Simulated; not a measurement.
# BF: a trial structure relaxed, part 2 of 2

Aim: relax BF from this start, random cell with space group Pc (No. 7), and see where it ends.

DFT PBE, scalar-relativistic, plane waves, PAW. The steps go on from the part before.

## Step 3: Full relaxation (candidate A)

Contents of input.yaml:

```yaml
crystal:
  lattice:
    - [1.4911115713, -2.3718829928, 0.0]
    - [1.4911115713, 2.3718829928, 0.0]
    - [0.0, 0.0, 6.5875396677]
  atoms:
    - { symbol: B, position: [0.75, 0.25, 0.5711553505] }
    - { symbol: B, position: [0.25, 0.75, 0.4288446495] }
    - { symbol: F, position: [0.25, 0.75, 0.2286142278] }
    - { symbol: F, position: [0.75, 0.25, 0.7713857722] }
basis:
  ecutwfc: 420
kpoints:
  mp_grid: { grid: [18, 18, 8] }
hamiltonian:
  xc: pbe
scf:
  occupations: { method: gaussian, width: 0.1 }
output:
  forces: true
  stress: true
  eigenvalues: true
relax:
  adjacent_minimum: "off"
  f_tol: 0.01
  max_steps: 80
  cell: { stress_tol: 0.05 }
```

Started as:

```bash
$ dft run input.yaml --threads 1 --pin off --max-ram 2560MiB --backend cpu --events-out ev --progress --plain --runs-dir out
```

Log:

```text
Warning: RAYON_NUM_THREADS=1 ignored (pool sized by the plan → 1); use --threads N
Engine: dft, aarch64-unknown-linux-gnu
Pseudopotentials: kind: paw
Pseudopotential: B, paw, valence charge 3, recommended cutoff 420 eV (normal), B.paw
Pseudopotential: F, paw, valence charge 7, recommended cutoff 420 eV (normal), F.paw
Functional definition: PBE
  parameter kappa = 0.804
  parameter beta = 0.06672455060314922
  exchange = pbe_x(kappa = kappa, mu = beta*pi^2/3)
  correlation = pbe_c(beta = beta)
Crystal: 4 atoms, lattice volume = 46.597 Å³
Basis set: ecut = 420 eV, 897 PW (Γ), exchange–correlation on 40×40×90 points (8 copies of the dense FFT grid, shifted against one another)
Bands: 14, of which v1, the nominal top of the filled ones, is band 10 counted from 1 (9 counted from 0)
Symmetry: 8 space group operations
Space group: Cmme (ITA 67), of the structure as read, at distance tolerance 3.6e-5 Å
k-points: 455 of 2592
Non-local potential: B, projectors of the file, l = 0: 2, l = 1: 2, l = 2: 1
Non-local potential: F, projectors of the file, l = 0: 2, l = 1: 2, l = 2: 1
PAW form: soft (Blöchl's): semilocal exchange-correlation on the pseudo side does not see the compensation charge
PAW one-centre angular grid: B, 110 points (default); XC on 64 Gauss nodes
PAW one-centre angular grid: F, 110 points (default); XC on 64 Gauss nodes
Initial density: superposition of atomic densities (neutral atoms: chi_scale 0, normalization atom), corrected by the library's trained network
Initial wavefunctions: pseudopotential atomic-orbital guess
Functional: x = pbe(κ = 0.804, μ = 0.2195149727645171), c = pbe(β = 0.06672455060314922)
SCF iter   1: F=—  HF=-1928.642580 eV  |F-HF|=—  |Δ(HF+E_count)|=         —  Δρ=8.53e-3  dr2=2.30e-2  ethr=1.77e-3  ⟨swp⟩=6.2  Hψ=36021  notcnv=0
preconditioner: auto → LDOS  [metal: Δε(μ)=0.030 eV  Ē_g=16.394 eV  σ=0.100 eV  W_gap=0.17  n_scr=4 (ndim 8)  ℏωp=24.3 eV  f_vac=0.178  D(μ)=0.87/eV (n_scr^D=2)  β→1.0]
SCF iter   2: F=—  HF=-1928.640267 eV  |F-HF|=—  |Δ(HF+E_count)|=   2.31e-3  Δρ=1.85e-3  dr2=1.16e-3  ethr=1.15e-4  ⟨swp⟩=2.4  Hψ=14151  notcnv=0  defer=64
SCF iter   3: F=—  HF=-1928.640020 eV  |F-HF|=—  |Δ(HF+E_count)|=   2.47e-4  Δρ=5.66e-4  dr2=2.02e-4  ethr=5.82e-6  ⟨swp⟩=2.0  Hψ=9929  notcnv=0  defer=64
SCF iter   4: F=—  HF=-1928.639949 eV  |F-HF|=—  |Δ(HF+E_count)|=   7.13e-5  Δρ=1.90e-4  dr2=2.29e-5  ethr=1.01e-6  ⟨swp⟩=2.0  Hψ=9544  notcnv=0  defer=64
SCF iter   5: F=—  HF=-1928.639944 eV  |F-HF|=—  |Δ(HF+E_count)|=   4.67e-6  Δρ=7.76e-5  dr2=1.65e-6  ethr=1.15e-7  ⟨swp⟩=2.0  Hψ=9440  notcnv=0  defer=64
SCF iter   6: F=-1928.639944 eV  HF=-1928.639944 eV  |F-HF|=5.81e-10  |Δ(HF+E_count)|=   5.64e-7  Δρ=7.37e-6  dr2=2.79e-8  ethr=5.00e-10  ⟨swp⟩=4.9  Hψ=33982  notcnv=0
SCF 1 converged in 6 iterations: F = -1928.639944 eV  dr2 = 2.79e-8
relax step   1: F+E_penalty+E_count = -1928.63994392 eV  Δ(F+E_penalty+E_count) = +0.000e0 eV  max|allowed force component| = 1.572e-2 eV/Å  Δτ_max = 0.0000 Å  P = +0.212 GPa  Ω = 46.597 Å³  (6 SCF iters, dr2 threshold 1.00e-7 eV, accepted)
Crystal: 4 atoms, lattice volume = 47.002 Å³
Basis set: ecut = 420 eV, 905 PW (Γ), exchange–correlation on 40×40×90 points (8 copies of the dense FFT grid, shifted against one another)
Initial density: handed on by an earlier stage of this run
Initial wavefunctions: those handed on with the density
iter 1 solved again at ethr=1.22e-5 eV; its pass at ethr=3.10e-3 eV (dr2=2.44e-3 eV) is discarded
SCF iter   1: F=—  HF=-1928.639675 eV  |F-HF|=—  |Δ(HF+E_count)|=         —  Δρ=2.55e-3  dr2=2.23e-3  ethr=1.22e-5  ⟨swp⟩=2.5  Hψ=45388  notcnv=0
preconditioner: auto → LDOS  [metal: Δε(μ)=0.058 eV  Ē_g=16.366 eV  σ=0.100 eV  W_gap=0.31  n_scr=4 (ndim 8)  ℏωp=24.2 eV  f_vac=0.181  D(μ)=0.89/eV (n_scr^D=2)  β→1.0]
SCF iter   2: F=—  HF=-1928.639151 eV  |F-HF|=—  |Δ(HF+E_count)|=   5.24e-4  Δρ=6.70e-4  dr2=1.78e-4  ethr=1.11e-5  ⟨swp⟩=2.0  Hψ=9544  notcnv=0
SCF iter   3: F=—  HF=-1928.639061 eV  |F-HF|=—  |Δ(HF+E_count)|=   9.00e-5  Δρ=2.21e-4  dr2=3.21e-5  ethr=8.88e-7  ⟨swp⟩=2.0  Hψ=10007  notcnv=0
SCF iter   4: F=—  HF=-1928.639052 eV  |F-HF|=—  |Δ(HF+E_count)|=   9.18e-6  Δρ=1.31e-4  dr2=7.35e-6  ethr=1.61e-7  ⟨swp⟩=2.0  Hψ=9583  notcnv=0
SCF iter   5: F=-1928.639050 eV  HF=-1928.639050 eV  |F-HF|=1.58e-7  |Δ(HF+E_count)|=   1.78e-6  Δρ=2.40e-5  dr2=2.09e-7  ethr=2.00e-9  ⟨swp⟩=4.6  Hψ=35238  notcnv=0
SCF 2 converged in 5 iterations: F = -1928.639050 eV  dr2 = 2.09e-7
relax step   2: F+E_penalty+E_count = -1928.63904974 eV  Δ(F+E_penalty+E_count) = +8.942e-4 eV  max|allowed force component| = 7.139e-3 eV/Å  Δτ_max = 0.0094 Å  P = +0.059 GPa  Ω = 47.002 Å³  energy of the carried Pulay correction = -1.512e-3 eV  (5 SCF iters, dr2 threshold 4.00e-7 eV, accepted)
Crystal: 4 atoms, lattice volume = 47.651 Å³
Basis set: ecut = 420 eV, 907 PW (Γ), exchange–correlation on 40×40×90 points (8 copies of the dense FFT grid, shifted against one another)
iter 1 solved again at ethr=2.94e-5 eV; its pass at ethr=3.10e-3 eV (dr2=5.88e-3 eV) is discarded
SCF iter   1: F=—  HF=-1928.638659 eV  |F-HF|=—  |Δ(HF+E_count)|=         —  Δρ=5.32e-3  dr2=6.38e-3  ethr=2.94e-5  ⟨swp⟩=1.2  Hψ=47326  notcnv=0
preconditioner: auto → LDOS  [metal: Δε(μ)=0.004 eV  Ē_g=16.356 eV  σ=0.100 eV  W_gap=0.02  n_scr=4 (ndim 8)  ℏωp=24.1 eV  f_vac=0.191  D(μ)=0.87/eV (n_scr^D=2)  β→1.0]
SCF iter   2: F=—  HF=-1928.637447 eV  |F-HF|=—  |Δ(HF+E_count)|=   1.21e-3  Δρ=1.14e-3  dr2=5.41e-4  ethr=2.94e-5  ⟨swp⟩=2.0  Hψ=10317  notcnv=0
SCF iter   3: F=—  HF=-1928.637291 eV  |F-HF|=—  |Δ(HF+E_count)|=   1.56e-4  Δρ=3.61e-4  dr2=7.88e-5  ethr=2.70e-6  ⟨swp⟩=2.0  Hψ=10013  notcnv=0
SCF iter   4: F=—  HF=-1928.637102 eV  |F-HF|=—  |Δ(HF+E_count)|=   1.89e-4  Δρ=1.80e-4  dr2=1.32e-5  ethr=3.94e-7  ⟨swp⟩=2.0  Hψ=9709  notcnv=0
SCF iter   5: F=—  HF=-1928.637099 eV  |F-HF|=—  |Δ(HF+E_count)|=   2.93e-6  Δρ=2.68e-5  dr2=2.78e-7  ethr=6.58e-8  ⟨swp⟩=2.1  Hψ=9344  notcnv=0
SCF iter   6: F=-1928.637099 eV  HF=-1928.637099 eV  |F-HF|=9.54e-10  |Δ(HF+E_count)|=   4.67e-8  Δρ=4.08e-6  dr2=7.57e-9  ethr=6.68e-10  ⟨swp⟩=6.3  Hψ=32452  notcnv=0
SCF 3 converged in 6 iterations: F = -1928.637099 eV  dr2 = 7.57e-9
relax step   3: F+E_penalty+E_count = -1928.63709922 eV  Δ(F+E_penalty+E_count) = +1.951e-3 eV  max|allowed force component| = 8.021e-2 eV/Å  Δτ_max = 0.0204 Å  P = +0.164 GPa  Ω = 47.651 Å³  energy of the carried Pulay correction = -3.910e-3 eV  (6 SCF iters, dr2 threshold 1.34e-7 eV, accepted)
[... from here on, the SCF cycles and remarks between the steps are left out ...]
relax step   4: F+E_penalty+E_count = -1928.63650227 eV  Δ(F+E_penalty+E_count) = +5.969e-4 eV  max|allowed force component| = 2.261e-2 eV/Å  Δτ_max = 0.0034 Å  P = -0.260 GPa  Ω = 47.852 Å³  energy of the carried Pulay correction = -4.647e-3 eV  (4 SCF iters, dr2 threshold 4.00e-7 eV, accepted)
relax step   5: F+E_penalty+E_count = -1928.63753521 eV  Δ(F+E_penalty+E_count) = -1.033e-3 eV  max|allowed force component| = 8.733e-3 eV/Å  Δτ_max = 0.0046 Å  P = -0.061 GPa  Ω = 47.613 Å³  energy of the carried Pulay correction = -3.770e-3 eV  (5 SCF iters, dr2 threshold 4.00e-7 eV, accepted)
relax step   6: F+E_penalty+E_count = -1928.63769753 eV  Δ(F+E_penalty+E_count) = -1.623e-4 eV  max|allowed force component| = 5.753e-2 eV/Å  Δτ_max = 0.0037 Å  P = +0.152 GPa  Ω = 47.567 Å³  energy of the carried Pulay correction = -3.603e-3 eV  (5 SCF iters, dr2 threshold 4.52e-8 eV, rejected (line search))
relax step   7: F+E_penalty+E_count = -1928.63775643 eV  Δ(F+E_penalty+E_count) = -2.212e-4 eV  max|allowed force component| = 3.301e-3 eV/Å  Δτ_max = 0.0026 Å  P = +0.007 GPa  Ω = 47.567 Å³  energy of the carried Pulay correction = -3.602e-3 eV  (7 SCF iters, accepted)
relax step   8: F+E_penalty+E_count = -1928.63792232 eV  Δ(F+E_penalty+E_count) = -1.659e-4 eV  max|allowed force component| = 5.388e-3 eV/Å  Δτ_max = 0.0031 Å  P = +0.019 GPa  Ω = 47.527 Å³  energy of the carried Pulay correction = -3.453e-3 eV  (7 SCF iters, accepted)
relax step   9: F+E_penalty+E_count = -1928.64173939 eV  Δ(F+E_penalty+E_count) = -3.817e-3 eV  max|allowed force component| = 4.999e-3 eV/Å  Δτ_max = 0.0000 Å  P = +0.173 GPa  Ω = 47.527 Å³  stress off target by 3.06e-1 GPa  SCF on the basis re-selected at this cell (its energy is not comparable with the rows above)  (5 SCF iters)
relax step  10: F+E_penalty+E_count = -1928.64086065 eV  Δ(F+E_penalty+E_count) = +8.787e-4 eV  max|allowed force component| = 3.315e-3 eV/Å  Δτ_max = 0.0021 Å  P = +0.058 GPa  Ω = 47.883 Å³  energy of the carried Pulay correction = -1.300e-3 eV  (5 SCF iters, dr2 threshold 2.34e-7 eV, accepted)
relax step  11: F+E_penalty+E_count = -1928.64033640 eV  Δ(F+E_penalty+E_count) = +5.243e-4 eV  max|allowed force component| = 7.886e-4 eV/Å  Δτ_max = 0.0025 Å  P = +0.004 GPa  Ω = 48.037 Å³  energy of the carried Pulay correction = -1.856e-3 eV  (5 SCF iters, dr2 threshold 1.33e-8 eV, accepted)
relax step  12: F+E_penalty+E_count = -1928.64242494 eV  Δ(F+E_penalty+E_count) = -2.089e-3 eV  max|allowed force component| = 8.157e-4 eV/Å  Δτ_max = 0.0000 Å  P = +0.045 GPa  Ω = 48.037 Å³  stress off target by 1.12e-1 GPa  SCF on the basis re-selected at this cell (its energy is not comparable with the rows above)  (5 SCF iters)
relax step  13: F+E_penalty+E_count = -1928.64166784 eV  Δ(F+E_penalty+E_count) = +7.571e-4 eV  max|allowed force component| = 1.513e-2 eV/Å  Δτ_max = 0.0049 Å  P = +0.049 GPa  Ω = 48.298 Å³  energy of the carried Pulay correction = -8.580e-4 eV  (5 SCF iters, dr2 threshold 3.12e-8 eV, accepted)
relax step  14: F+E_penalty+E_count = -1928.64093289 eV  Δ(F+E_penalty+E_count) = +7.350e-4 eV  max|allowed force component| = 3.100e-2 eV/Å  Δτ_max = 0.0029 Å  P = -0.087 GPa  Ω = 48.497 Å³  energy of the carried Pulay correction = -1.572e-3 eV  (5 SCF iters, dr2 threshold 2.12e-8 eV, rejected (line search))
relax step  15: F+E_penalty+E_count = -1928.64134990 eV  Δ(F+E_penalty+E_count) = +3.179e-4 eV  max|allowed force component| = 4.042e-4 eV/Å  Δτ_max = 0.0018 Å  P = +0.005 GPa  Ω = 48.391 Å³  energy of the carried Pulay correction = -1.191e-3 eV  (6 SCF iters, accepted)
iter 1 solved again at ethr=2.32e-8 eV; its pass at ethr=3.10e-3 eV (dr2=4.64e-6 eV) is discarded
SCF iter   1: F=—  HF=-1928.642711 eV  |F-HF|=—  |Δ(HF+E_count)|=         —  Δρ=9.26e-5  dr2=4.34e-7  ethr=2.32e-8  ⟨swp⟩=3.5  Hψ=55631  notcnv=0
preconditioner: auto → LDOS  [metal: Δε(μ)=0.079 eV  Ē_g=16.280 eV  σ=0.100 eV  W_gap=0.41  n_scr=4 (ndim 8)  ℏωp=23.9 eV  f_vac=0.190  D(μ)=0.61/eV (n_scr^D=2)  β→1.0]
SCF iter   2: F=—  HF=-1928.642579 eV  |F-HF|=—  |Δ(HF+E_count)|=   1.32e-4  Δρ=3.98e-5  dr2=3.70e-7  ethr=2.17e-9  ⟨swp⟩=2.0  Hψ=10923  notcnv=0
SCF iter   3: F=—  HF=-1928.642579 eV  |F-HF|=—  |Δ(HF+E_count)|=   2.53e-7  Δρ=8.07e-6  dr2=9.39e-9  ethr=1.85e-9  ⟨swp⟩=2.0  Hψ=10782  notcnv=0
SCF iter   4: F=—  HF=-1928.642579 eV  |F-HF|=—  |Δ(HF+E_count)|=   1.37e-7  Δρ=7.49e-7  dr2=6.51e-11  ethr=4.70e-11  ⟨swp⟩=2.0  Hψ=10860  notcnv=0
SCF iter   5: F=-1928.642579 eV  HF=-1928.642579 eV  |F-HF|=1.66e-11  |Δ(HF+E_count)|=   2.05e-9  Δρ=7.10e-8  dr2=1.03e-12  ethr=1.00e-12  ⟨swp⟩=5.6  Hψ=27563  notcnv=0
SCF 16 converged in 5 iterations: F = -1928.642579 eV  dr2 = 1.03e-12
relax step  16: F+E_penalty+E_count = -1928.64257870 eV  Δ(F+E_penalty+E_count) = -1.229e-3 eV  max|allowed force component| = 3.122e-4 eV/Å  Δτ_max = 0.0000 Å  P = +0.014 GPa  Ω = 48.391 Å³  stress off target by 3.67e-2 GPa  SCF on the basis re-selected at this cell (its energy is not comparable with the rows above)  (5 SCF iters)
basis re-selected at this cell: Δ(F+E_penalty+E_count) = -1.229e-3 eV, ΔP = +0.008 GPa vs the last step (what re-selecting the basis moved, of the pressure what is left beyond the Pulay correction that the steps carried, after the strain that the cell walked since its last selection, with what the two solves' SCF thresholds leave and, on support functions, any second-order correction that the steps lacked; it is no measure of the basis error at this ecutwfc). This SCF's stress stands 3.67e-2 GPa from its target on what of the cell is left free (relax.cell.stress_tol is 5.00e-2 GPa) and its largest allowed force component is 3.12e-4 eV/Å (relax.f_tol is 1.00e-2 eV/Å): within both
SCF converged after 5 iterations
Free energy (F): -1928.642579 eV
Harris-Foulkes:  -1928.642579 eV  (|F-HF|=1.66e-11)
Internal energy: -1928.639524 eV  (E = F + TS)
E sigma→0 (E₀):  -1928.641051 eV
Entropy (-TS):   -0.003055 eV (-0.764 meV/atom)
Fermi energy:    2.282994 eV
--- Per-component energies (eV) ---
  E_band       = -153.646316
  E_kinetic    = 503.496456
  E_local      = -1551.410339  (includes V_loc(G=0)·N_el)
  E_nonlocal   = 171.800913
  E_hartree    = 568.014497
  E_xc         = -220.120307
  E_vxc        = -275.823969  (∫ρ·V_xc dr)
  E_paw        = -558.427296  (= ΣΔE_a)
  E_vpaw       = -137.742530  (= ΣTr[D̂ρ^β])
  E_aug_tail   = 0.004168  (compensation charges beyond the density's cutoff)
  E_ewald      = -841.997616
  E_smearing   = -0.003055  (= −TS)
  E_closure    = -0.000000  (closes the sum)
  Σ components = -1928.642579   (vs F -1928.642579, Δ=0.00e0)
--- Forces (eV/Å), atoms counted from 1 ---
  atom   1  B     -0.00000000     0.00000000     0.00015647
  atom   2  B      0.00000000    -0.00000000    -0.00015647
  atom   3  F      0.00000000    -0.00000000    -0.00031217
  atom   4  F     -0.00000000     0.00000000     0.00031217
  max |Σ_I F_I| component: 5.42e-20 eV/Å
--- Stress (GPa, compression-positive) ---
       -0.023975      -0.000000       0.000000
       -0.000000       0.036702       0.000000
        0.000000       0.000000       0.028194
  P = ⅓ Tr σ = 0.0136 GPa (0.136 kbar)
--- Band table (eV; the first three rows and the last of 455) ---
  k-point 0: bands = ["-23.3879", "-23.3466", "-8.6925", "-6.0077", "-4.5583", "-2.9556", "-2.6876", "-2.6199", "-2.5599", "3.9517", "6.4774", "8.0218", "9.0423", "10.3483"]
  k-point 1: bands = ["-23.3865", "-23.3481", "-8.6855", "-6.0455", "-4.5209", "-2.9538", "-2.6870", "-2.6203", "-2.5625", "3.9524", "6.3721", "8.0220", "9.2515", "10.3480"]
  k-point 2: bands = ["-23.3824", "-23.3523", "-8.6681", "-6.1308", "-4.4362", "-2.9490", "-2.6859", "-2.6213", "-2.5682", "3.9547", "6.1562", "8.0224", "9.7772", "10.3472"]
  k-point 454: bands = ["-23.0343", "-23.0270", "-6.2458", "-5.7207", "-5.4303", "-4.4281", "-3.5093", "-2.9857", "-2.7454", "-0.1091", "2.5646", "8.4153", "9.0414", "12.4624"]
--- Relaxed structure (13 steps of the walk, 11 accepted, 3 SCFs on fresh bases) ---
  F+E_penalty+E_count = -1928.64257870 eV   max|allowed force component| = 3.122e-4 eV/Å   (the final SCF, on the basis selected at the relaxed cell)
  cell:  # Å, volume = 48.3914 Å³
    - [1.4728983773487188, -2.443212781691927, -6.6797922392298346e-18]
    - [1.4728983773487188, 2.443212781691927, 6.679792239229787e-18]
    - [-1.0506573739299294e-31, 1.8552094045741744e-17, 6.723636981415639]
  atoms:
    - { symbol: B, position: [0.75, 0.25, 0.5707644323229053] }
    - { symbol: B, position: [0.25, 0.75, 0.4292355676770947] }
    - { symbol: F, position: [0.25, 0.75, 0.2331213534284443] }
    - { symbol: F, position: [0.75, 0.25, 0.7668786465715558] }
```

Wall time 5.4 min (1 thread of Arm Neoverse V1, shared host); peak memory 0.54 GiB.

Step by step:

```
step  energy from step 1 (eV/cell)  largest force component (eV/Å)  pressure (GPa)  volume (Å³)
   1                        0.0000                          0.0157            0.21        46.60
   2                        0.0009                          0.0071            0.06        47.00
   3                        0.0028                          0.0802            0.16        47.65
   4                        0.0034                          0.0226           -0.26        47.85
   5                        0.0024                          0.0087           -0.06        47.61
   6                        0.0022                          0.0575            0.15        47.57
   7                        0.0022                          0.0033            0.01        47.57
   8                        0.0020                          0.0054            0.02        47.53
   9                       -0.0018                          0.0050            0.17        47.53
  10                       -0.0009                          0.0033            0.06        47.88
  11                       -0.0004                          0.0008            0.00        48.04
  12                       -0.0025                          0.0008            0.05        48.04
  13                       -0.0017                          0.0151            0.05        48.30
  14                       -0.0010                          0.0310           -0.09        48.50
  15                       -0.0014                          0.0004            0.01        48.39
  16                       -0.0026                          0.0003            0.01        48.39
```

Step 1 is the start. Steps 9, 12, 16 each repeat the geometry before them on a plane-wave basis chosen anew, so the energy can jump there without any move. Steps 6, 14 were tried and not accepted. The walk judges its steps with a correction for the finite basis (Pulay term) that this column leaves out, so accepted steps can climb here and lower ones be refused.

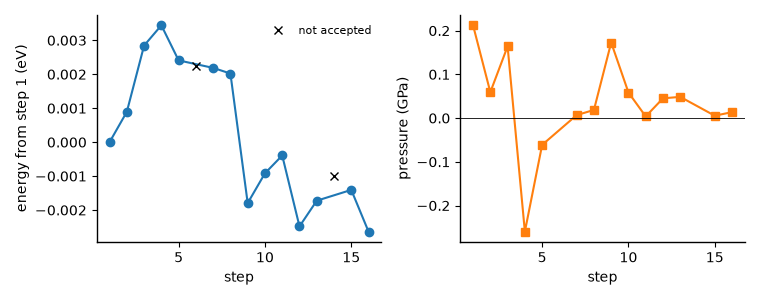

Energy and pressure along the relaxation.

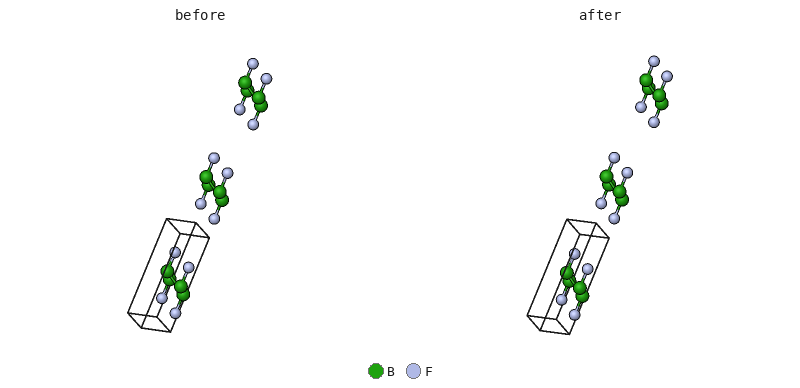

Before and after, at one scale.

Lengths and angles in the start's conventional setting:

|  | before | after | change |
| --- | --- | --- | --- |
| a (Å) | 2.982 | 2.946 | -1.2 % |
| b (Å) | 4.744 | 4.886 | +3.0 % |
| c (Å) | 6.588 | 6.724 | +2.1 % |
| volume (Å³/atom) | 11.65 | 12.10 | +3.9 % |
| shortest distance (Å) | 1.319 | 1.319 | 0.0 % |
| space group (0.01 Å) | Cmme | Cmme | same |

The run keeps the 8 symmetry operations of the start, so it could not have lowered the symmetry.

## Step 4: What came out

What follows sums up all 2 parts. Changes of volume or cell count from the first structure of part 1.

Formation energies count from the elements, computed with the same settings in runs not shown here.

Rows marked E are candidates relaxed earlier by the same steps.

```
candidate                                    start  space group at the end  atoms  volume (Å³/atom)  energy above the lowest (meV/atom)  gap on the mesh (eV)  formation energy (eV/atom)
        A  random cell with space group Pc (No. 7)                    Cmme      4             12.10                                 0.0                  0.00                      -1.406
       E1          cinnabar type (P3_221, No. 154)                  P3_221      6             11.56                              1455.0                  0.00                      +0.049
```

What this shows: The lowest is A, in Cmme; E1 follows 1455 meV/atom higher. Other structures, not tried here, may lie lower. Candidate A ended in another space group than at the start: Pc to Cmme. With -1.41 eV/atom the lowest lies under the elements, which doesn't yet make it stable against other compounds of them. Spin polarisation is off in the runs that give these values; a magnetic solution could lie lower.
